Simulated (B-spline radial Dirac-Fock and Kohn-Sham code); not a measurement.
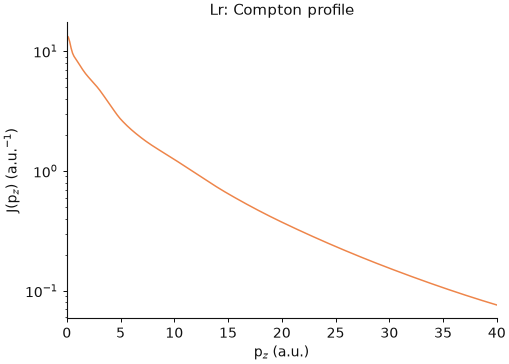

Fig. 1. The total Compton profile J(pz). It refers to atomic Lr ([Rn] 5f14 7s1 7p2), which is not the ground configuration. Computed with a B-spline radial atomic code: the impulse approximation on the Dirac–Fock momentum density (average of configuration).

J(0) = 13.4 a.u.⁻¹; the profile falls to half at pz ≈ 1.6 a.u. and is 6.08 at 2 a.u. and 3.59 at 4 a.u. Its area over all pz is the number of electrons, 103.
